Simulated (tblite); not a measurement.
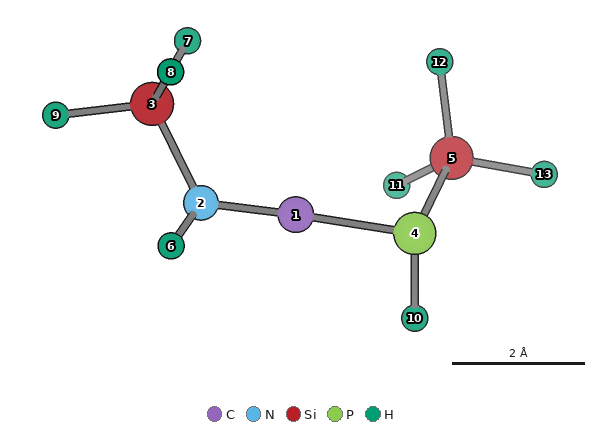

**Figure 1.** The structure as given in the input (ball-and-stick view, seen at a tilt; atoms are numbered from 1 in the order of the input). Bond lengths as drawn: C–N 1.46 Å, C–P 1.83 Å, H–N 1.03 Å, H–P 1.42 Å, H–Si 1.46 to 1.50 Å, N–Si 1.69 Å and P–Si 2.20 Å.

Geometry relaxation, with input and output: CH8NPSi2 (part 1 of 2)

- system: CH8NPSi2, SMILES [SiH3]N[C]P[SiH3]
- method: GFN2-xTB geometry optimisation, gas phase (tblite 0.8.0)

## What the program printed
```
step      E/eV     max force
  0    -407.48059    5.530
  1    -408.17265    3.780
  2    -408.58211    3.421
  3    -408.68833    1.333
  4    -408.76267    0.980
  5    -408.86587    1.097
  6    -408.88866    0.460
  7    -408.90999    0.448
  8    -408.92696    0.519
  9    -408.94315    0.484
 10    -408.96218    0.530
 11    -408.99496    0.933
 12    -409.04861    1.473
 13    -409.11318    1.615
 14    -409.23381    1.402
 15    -409.43956    1.056
 16    -409.47816    0.678
 17    -409.50047    0.865
 18    -409.53430    0.731
 19    -409.56619    0.437
 20    -409.58757    0.335
 21    -409.60382    0.420
 22    -409.61998    0.431
 23    -409.63558    0.326
 24    -409.65040    0.306
 25    -409.66358    0.310
 26    -409.67878    0.337
 27    -409.69764    0.380
 28    -409.71834    0.381
 29    -409.73382    0.298
 30    -409.74307    0.241
 31    -409.75181    0.270
 32    -409.76138    0.307
 33    -409.77058    0.270
 34    -409.77830    0.220
 35    -409.78391    0.175
 36    -409.78863    0.195
 37    -409.79447    0.225
 38    -409.80195    0.253
 39    -409.81017    0.234
 40    -409.81790    0.240
 41    -409.82440    0.214
 42    -409.82933    0.204
 43    -409.83319    0.168
 44    -409.83680    0.185
 45    -409.84052    0.168
 46    -409.84367    0.172
 47    -409.84641    0.165
 48    -409.84963    0.142
 49    -409.85496    0.248
 50    -409.86395    0.332
 51    -409.87483    0.298
 52    -409.88346    0.211
 53    -409.88902    0.194
 54    -409.89255    0.237
 55    -409.89795    0.287
 56    -409.90458    0.278
 57    -409.90930    0.239
 58    -409.91117    0.083
 59    -409.91176    0.077
 60    -409.91218    0.076
 61    -409.91331    0.097
 62    -409.91477    0.113
 63    -409.91638    0.092
 64    -409.91729    0.059
 65    -409.91759    0.035
 66    -409.91773    0.036
 67    -409.91795    0.047
 68    -409.91837    0.060
 69    -409.91911    0.068
 70    -409.92015    0.067
 71    -409.92118    0.075
 72    -409.92184    0.073
 73    -409.92232    0.065
 74    -409.92297    0.067
 75    -409.92404    0.098
 76    -409.92586    0.145
 77    -409.92835    0.166
 78    -409.93123    0.209
 79    -409.93451    0.218
 80    -409.93738    0.172
 81    -409.93909    0.138
 82    -409.94008    0.136
 83    -409.94148    0.125
 84    -409.94316    0.135
 85    -409.94496    0.111
 86    -409.94749    0.135
 87    -409.94906    0.146
 88    -409.95024    0.084
 89    -409.95078    0.056
 90    -409.95117    0.050
 91    -409.95153    0.058
 92    -409.95198    0.048
 93    -409.95243    0.035
 94    -409.95270    0.041
 95    -409.95288    0.039
 96    -409.95299    0.025
 97    -409.95310    0.025
 98    -409.95322    0.041
 99    -409.95335    0.045
100    -409.95345    0.031
101    -409.95353    0.021
102    -409.95360    0.022
103    -409.95368    0.032
104    -409.95378    0.041
105    -409.95392    0.051
106    -409.95411    0.057
107    -409.95433    0.049
108    -409.95456    0.052
109    -409.95480    0.053
110    -409.95506    0.060
111    -409.95540    0.078
112    -409.95593    0.088
113    -409.95668    0.084
114    -409.95748    0.075
115    -409.95812    0.084
116    -409.95865    0.095
117    -409.95928    0.108
118    -409.95994    0.088
119    -409.96057    0.059
120    -409.96084    0.053
121    -409.96127    0.053
122    -409.96203    0.089
123    -409.96262    0.076
124    -409.96305    0.099
125    -409.96355    0.057
126    -409.96395    0.047
127    -409.96422    0.042
128    -409.96448    0.045
129    -409.96470    0.041
130    -409.96498    0.050
131    -409.96528    0.062
132    -409.96556    0.056
133    -409.96588    0.061
134    -409.96626    0.068
135    -409.96668    0.068
136    -409.96704    0.070
137    -409.96714    0.052
138    -409.96740    0.028
139    -409.96746    0.019
140    -409.96751    0.020
141    -409.96755    0.017
142    -409.96759    0.018
143    -409.96766    0.020
144    -409.96774    0.017
145    -409.96782    0.015
146    -409.96789    0.014
147    -409.96793    0.028
148    -409.96797    0.019
149    -409.96801    0.014
150    -409.96808    0.017
151    -409.96811    0.021
152    -409.96816    0.019
153    -409.96819    0.013
154    -409.96820    0.008
```

## Trajectory as extended XYZ (Å, eV, eV/Å), 27 frames, from step=0 to step=154
```
13
Properties=species:S:1:pos:R:3:forces:R:3 step=0 energy=-407.48059
C     0.0775   -0.2137   -1.1642    0.3410  -0.6540   0.1020
N     1.2918   -0.9488   -0.8438   -4.1940   2.2650  -2.8040
Si    2.4958   -0.3394    0.1818    1.3190   1.1100   2.0000
P    -1.4839    0.6497   -1.5852    4.0180  -2.1790   0.5290
Si   -2.4498    0.7244    0.3936   -0.1190  -0.1590   1.1200
H     1.7679   -1.2648   -1.7024   -0.7390  -0.5060   0.2290
H     1.8760    0.0250    1.4915    0.2020  -0.1800  -0.5550
H     3.1132    0.8546   -0.4422   -0.0450  -0.1750   0.1340
H     3.5424   -1.3776    0.3489   -0.3770   0.1420  -0.1490
H    -2.2041   -0.4575   -2.1072   -0.0560   0.2440  -0.0940
H    -2.4990   -0.6425    1.0000   -0.0090   0.4840  -0.1400
H    -1.6948    1.6547    1.2920   -0.2310  -0.3870  -0.4110
H    -3.8118    1.2327    0.2333   -0.1100  -0.0040   0.0400
13
Properties=species:S:1:pos:R:3:forces:R:3 step=6 energy=-408.88866
C     0.0940   -0.2774   -1.1576   -0.2810  -0.0570  -0.0480
N     1.2837   -0.7431   -0.9523   -0.0260  -0.1550  -0.3940
Si    2.5077   -0.2840    0.2212    0.2850   0.2510   0.2610
P    -1.2953    0.5041   -1.5005    0.0170   0.1390   0.1320
Si   -2.4539    0.7206    0.4135   -0.0330  -0.0790   0.1310
H     1.6341   -1.3484   -1.6961    0.1320  -0.3360   0.0820
H     1.8668    0.0197    1.4944   -0.0370  -0.0250  -0.0610
H     3.1236    0.8580   -0.4294    0.2190   0.2700   0.0720
H     3.4812   -1.3749    0.3238   -0.2150  -0.0590  -0.0810
H    -2.1993   -0.4155   -2.1414   -0.0030   0.0450  -0.1180
H    -2.5068   -0.6182    1.0122   -0.0630   0.0400   0.1020
H    -1.7014    1.6305    1.2758    0.0320  -0.0190  -0.0050
H    -3.8132    1.2255    0.2325   -0.0250  -0.0140  -0.0730
13
Properties=species:S:1:pos:R:3:forces:R:3 step=12 energy=-409.04861
C     0.0635   -0.4163   -1.2766    0.6550  -0.9050  -0.9600
N     1.3242   -0.7347   -1.0249   -0.5440   0.0650  -0.0260
Si    2.5288   -0.1714    0.1601   -0.0730  -0.2310   0.3640
P    -1.2799    0.5494   -1.4343    0.2200  -0.1850   0.3610
Si   -2.4829    0.6983    0.4800    0.2260  -0.0440  -0.2640
H     1.6824   -1.5343   -1.6066   -0.4420   0.8370   0.5060
H     1.8329    0.0215    1.4643    0.2190   0.1060  -0.5040
H     3.2626    1.0197   -0.3393   -0.2920  -0.4100   0.1560
H     3.3443   -1.4126    0.2690   -0.0710   0.4420  -0.0890
H    -2.1893   -0.3264   -2.1786    0.1500   0.2530   0.3590
H    -2.5626   -0.6269    1.1163   -0.0360   0.1280  -0.0130
H    -1.6799    1.6200    1.2853   -0.0860  -0.0180   0.0780
H    -3.8230    1.2107    0.1811    0.0750  -0.0380   0.0320
13
Properties=species:S:1:pos:R:3:forces:R:3 step=18 energy=-409.53430
C     0.0677   -0.6129   -1.5631   -0.4990   0.0270  -0.1960
N     1.2532   -0.7375   -1.0097    0.6880  -0.2470   0.0120
Si    2.4863   -0.1537    0.1445   -0.5830  -0.2030  -0.0300
P    -1.2096    0.5217   -1.3575    0.2080   0.0640  -0.1110
Si   -2.4482    0.6798    0.4850    0.0030   0.1240   0.1450
H     1.7042   -1.5077   -1.5060    0.1660   0.0520  -0.0480
H     1.8238    0.0722    1.4044   -0.2100   0.1670   0.3280
H     3.2566    1.0060   -0.2694   -0.0670   0.0830  -0.2200
H     3.3048   -1.3593    0.2239    0.1430  -0.0150  -0.0170
H    -2.1361   -0.2102   -2.0959   -0.0220   0.0300   0.0200
H    -2.5997   -0.6044    1.1670    0.0100  -0.0950   0.0450
H    -1.6942    1.6137    1.3160   -0.0190   0.0470   0.1280
H    -3.7876    1.1892    0.1567    0.1820  -0.0340  -0.0570
13
Properties=species:S:1:pos:R:3:forces:R:3 step=24 energy=-409.65040
C     0.0794   -0.6706   -1.6344   -0.0930   0.2020   0.0960
N     1.2657   -0.7849   -1.0581    0.1230  -0.2440  -0.0100
Si    2.3697   -0.1815    0.1924    0.1020   0.0570  -0.0590
P    -1.1436    0.5219   -1.3566   -0.1990  -0.2140   0.0890
Si   -2.3952    0.6937    0.5199    0.1010  -0.0840  -0.0760
H     1.7834   -1.5030   -1.5663    0.0210   0.0180  -0.0320
H     1.7478    0.1337    1.4791   -0.0960  -0.0790  -0.1960
H     3.1345    0.9494   -0.3365   -0.1950   0.1080  -0.0180
H     3.3233   -1.3029    0.2327   -0.1710   0.0130   0.1710
H    -2.1361   -0.1713   -2.0648    0.1420   0.1630   0.0670
H    -2.5831   -0.6198    1.1701    0.0910   0.1720  -0.0360
H    -1.6995    1.6449    1.3931   -0.0420  -0.0860   0.0070
H    -3.7253    1.1875    0.1252    0.2160  -0.0250  -0.0030
13
Properties=species:S:1:pos:R:3:forces:R:3 step=30 energy=-409.74307
C     0.1204   -0.7142   -1.6983    0.0870  -0.1280   0.0530
N     1.2955   -0.8983   -1.1023   -0.1570   0.1030  -0.1010
Si    2.2721   -0.1615    0.1633    0.1270  -0.0340   0.0440
P    -1.0623    0.4593   -1.2801    0.0660   0.1500  -0.1760
Si   -2.2989    0.6866    0.5624   -0.0030  -0.0530   0.0420
H     1.8705   -1.5479   -1.6406   -0.1610   0.0180   0.0000
H     1.5886    0.1448    1.4141   -0.2110  -0.0060  -0.1050
H     2.9252    1.0208   -0.3978   -0.0650   0.0310   0.0070
H     3.2151   -1.2598    0.3493    0.1420  -0.0230   0.1030
H    -2.1054   -0.0542   -2.0447    0.1160  -0.0460   0.0030
H    -2.5255   -0.5981    1.2158    0.0230  -0.1370   0.1130
H    -1.7008    1.6343    1.4918    0.1420   0.0560   0.0520
H    -3.5730    1.1850    0.0632   -0.1050   0.0680  -0.0350
13
Properties=species:S:1:pos:R:3:forces:R:3 step=36 energy=-409.78863
C     0.1199   -0.7384   -1.6934    0.0320   0.0670   0.0230
N     1.3068   -0.9130   -1.1243   -0.1070   0.0120  -0.0500
Si    2.2621   -0.1679    0.1614   -0.1720  -0.0490  -0.0770
P    -1.0226    0.4948   -1.2871    0.1130   0.0030   0.0440
Si   -2.2551    0.6714    0.5814    0.0220   0.0390   0.0100
H     1.8501   -1.5701   -1.6804    0.0290  -0.0490   0.1000
H     1.4360    0.1312    1.3243   -0.1140  -0.0210  -0.0020
H     2.8076    1.0561   -0.4204    0.1090  -0.0140   0.0500
H     3.2190   -1.2391    0.4476    0.0380   0.1210  -0.0230
H    -2.0542   -0.0343   -2.0450   -0.0710  -0.0210  -0.0220
H    -2.4777   -0.6147    1.2599    0.0320   0.0620  -0.0500
H    -1.6541    1.6230    1.5264    0.0360  -0.0960  -0.1130
H    -3.5165    1.1979    0.0456    0.0540  -0.0540   0.1090
13
Properties=species:S:1:pos:R:3:forces:R:3 step=42 energy=-409.82933
C     0.1191   -0.7623   -1.7343   -0.0030  -0.0340  -0.0920
N     1.3030   -0.9434   -1.1703    0.0810  -0.0690   0.1740
Si    2.1643   -0.1533    0.1417    0.0760   0.1340   0.1110
P    -0.9586    0.5248   -1.2902   -0.1120  -0.0140  -0.0600
Si   -2.1772    0.6481    0.5899    0.0570   0.0290   0.0050
H     1.8466   -1.6585   -1.6456   -0.0540  -0.0080  -0.0690
H     1.1933    0.1025    1.2001   -0.0220  -0.0080   0.0330
H     2.7588    1.0767   -0.3813   -0.0410   0.0060  -0.0020
H     3.2013   -1.1147    0.5132   -0.0560  -0.0300  -0.0100
H    -2.0170    0.0272   -2.0343   -0.0760   0.0400  -0.0520
H    -2.4186   -0.6134    1.2996    0.0530  -0.0440  -0.0780
H    -1.5500    1.5820    1.5244    0.0770   0.0200  -0.0230
H    -3.4437    1.1812    0.0829    0.0190  -0.0210   0.0610
13
Properties=species:S:1:pos:R:3:forces:R:3 step=48 energy=-409.84963
C     0.1307   -0.7556   -1.7502   -0.1410   0.0150   0.0050
N     1.2858   -0.9740   -1.1339    0.0130   0.0520  -0.1190
Si    2.1307   -0.1408    0.1682   -0.0500   0.0070  -0.0610
P    -0.9620    0.5297   -1.3265   -0.0670  -0.0790  -0.0560
Si   -2.1244    0.6492    0.5884    0.0500  -0.0440  -0.0880
H     1.8299   -1.6673   -1.6429    0.0240   0.0160   0.1190
H     1.0981    0.0873    1.1738    0.0580   0.0320   0.0830
H     2.7186    1.0844   -0.3747   -0.0720   0.0270   0.0270
H     3.1907   -1.0702    0.5461   -0.0460  -0.0660   0.0410
H    -2.0428    0.0409   -2.0592    0.1140   0.0200   0.0040
H    -2.3555   -0.6311    1.2619    0.0780  -0.0650  -0.0030
H    -1.4664    1.5743    1.5050    0.0890   0.0370   0.0300
H    -3.4122    1.1703    0.1400   -0.0500   0.0490   0.0190
13
Properties=species:S:1:pos:R:3:forces:R:3 step=54 energy=-409.89255
C     0.0897   -0.7847   -1.7845    0.1410  -0.0310   0.0320
N     1.2426   -0.9514   -1.1387   -0.1190  -0.0140   0.0330
Si    2.0337   -0.1141    0.1937   -0.0590  -0.0350   0.0310
P    -0.9907    0.5271   -1.4151    0.1540   0.1750  -0.0430
Si   -2.0125    0.6426    0.5713    0.0010  -0.0580  -0.0490
H     1.8038   -1.6905   -1.5526   -0.0610  -0.0040  -0.0610
H     0.9967    0.0918    1.2034    0.0640   0.0090   0.0410
H     2.5840    1.1310   -0.3322   -0.0010   0.0510   0.0120
H     3.0880   -1.0391    0.6192   -0.0930   0.0320  -0.0450
H    -2.0612    0.0597   -2.1581   -0.0590  -0.0840   0.0430
H    -2.1552   -0.6945    1.1611    0.0490   0.0490   0.0770
H    -1.2487    1.5500    1.4405   -0.0650  -0.1110  -0.0830
H    -3.3489    1.1690    0.2880    0.0500   0.0210   0.0130
13
Properties=species:S:1:pos:R:3:forces:R:3 step=60 energy=-409.91218
C     0.0777   -0.7849   -1.7972   -0.0120   0.0420  -0.0170
N     1.2084   -0.9506   -1.1245    0.0380   0.0050   0.0230
Si    1.9872   -0.0992    0.2103   -0.0060   0.0170   0.0030
P    -0.9846    0.5655   -1.4772   -0.0390   0.0050  -0.0250
Si   -1.9670    0.6220    0.5301    0.0220  -0.0020   0.0280
H     1.7713   -1.6965   -1.5262   -0.0370  -0.0240   0.0270
H     0.9815    0.0993    1.2487    0.0010   0.0010   0.0180
H     2.5308    1.1548   -0.3077   -0.0240  -0.0080   0.0070
H     3.0310   -1.0306    0.6305    0.0120  -0.0150  -0.0330
H    -2.0688    0.0428   -2.1717    0.0080   0.0120   0.0150
H    -2.0575   -0.7086    1.1396    0.0010  -0.0080   0.0180
H    -1.1781    1.5097    1.3868    0.0040   0.0060  -0.0030
H    -3.3106    1.1734    0.3544    0.0320  -0.0330  -0.0610
13
Properties=species:S:1:pos:R:3:forces:R:3 step=66 energy=-409.91773
C     0.0777   -0.7618   -1.8111   -0.0300  -0.0120   0.0160
N     1.1936   -0.9396   -1.1171   -0.0170  -0.0150   0.0030
Si    1.9745   -0.0942    0.2194    0.0110   0.0060  -0.0060
P    -0.9913    0.5844   -1.4944    0.0210   0.0030   0.0110
Si   -1.9397    0.6084    0.5285   -0.0020   0.0110  -0.0240
H     1.7371   -1.7133   -1.4914   -0.0020   0.0000   0.0020
H     0.9885    0.1045    1.2772    0.0070  -0.0240   0.0100
H     2.5036    1.1661   -0.2952   -0.0060   0.0030   0.0030
H     3.0203   -1.0398    0.6034    0.0160   0.0140  -0.0030
H    -2.0750    0.0415   -2.1715   -0.0040   0.0180  -0.0130
H    -2.0314   -0.7173    1.1500    0.0210   0.0050  -0.0020
H    -1.1554    1.5082    1.3753   -0.0030   0.0090   0.0130
H    -3.2813    1.1497    0.3230   -0.0130  -0.0180  -0.0100
13
Properties=species:S:1:pos:R:3:forces:R:3 step=72 energy=-409.92184
C     0.0479   -0.7768   -1.7925    0.0470   0.0010  -0.0040
N     1.1660   -0.9499   -1.1004    0.0260  -0.0060  -0.0050
Si    1.9644   -0.0927    0.2210   -0.0060  -0.0190   0.0020
P    -0.9801    0.6092   -1.5086    0.0090   0.0130   0.0000
Si   -1.9158    0.6144    0.5156   -0.0380  -0.0090   0.0360
H     1.7016   -1.7339   -1.4643   -0.0130  -0.0280   0.0310
H     1.0035    0.0652    1.3094    0.0020  -0.0070  -0.0060
H     2.4636    1.1821   -0.2849   -0.0280   0.0130  -0.0150
H     3.0399   -1.0147    0.5765    0.0250  -0.0070  -0.0140
H    -2.0752    0.0850   -2.1852    0.0010   0.0280   0.0020
H    -1.9697   -0.7081    1.1493    0.0070  -0.0090  -0.0200
H    -1.1499    1.5172    1.3806   -0.0470   0.0210  -0.0510
H    -3.2750    1.1001    0.2795    0.0170   0.0070   0.0460
```

Timing: the GFN2-xTB geometry optimisation behind this (13 atoms in its input) took 5.8 s (wall time) on one thread of Arm Neoverse N1. The host was shared with other jobs.
